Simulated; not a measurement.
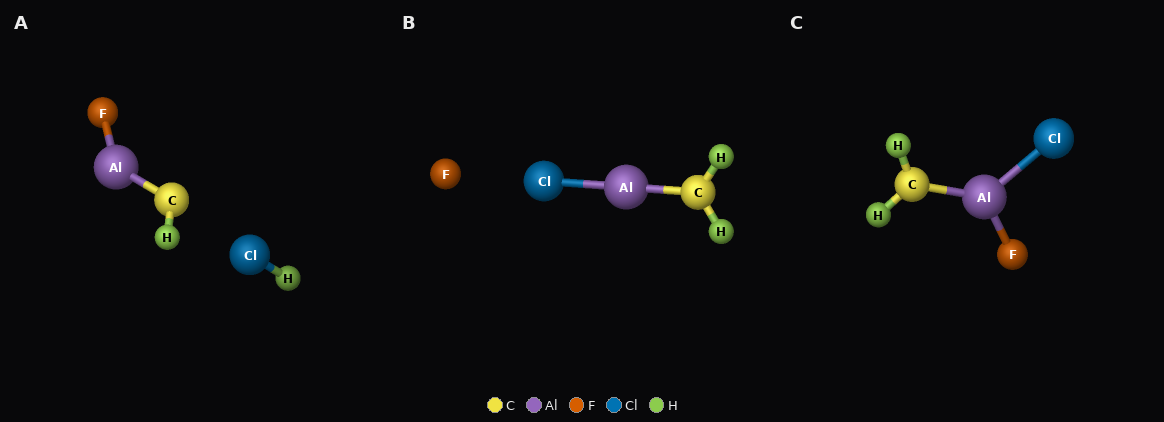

3 stationary structures of one formula. Charge −1, singlet. Geometries: PBE0-D4/def2-TZVPD. Electronic energies: PBE0-D4/def2-TZVPPD, without zero-point energy. No frequency run is at hand to confirm each as a minimum.

Question: Which structure is the most stable?

Answer: C is lowest (Cs); B lies 425.0 kJ/mol above it, A lies 500.5 kJ/mol above it (C1).

Run times: 3 timed runs behind this (PBE0-D4/def2-TZVPPD; inputs of 6 atoms) took 4.1 to 4.4 s of wall time each, on 2 threads of Arm Neoverse V2. The hosts were shared, so the times are rough. The program was a development build.
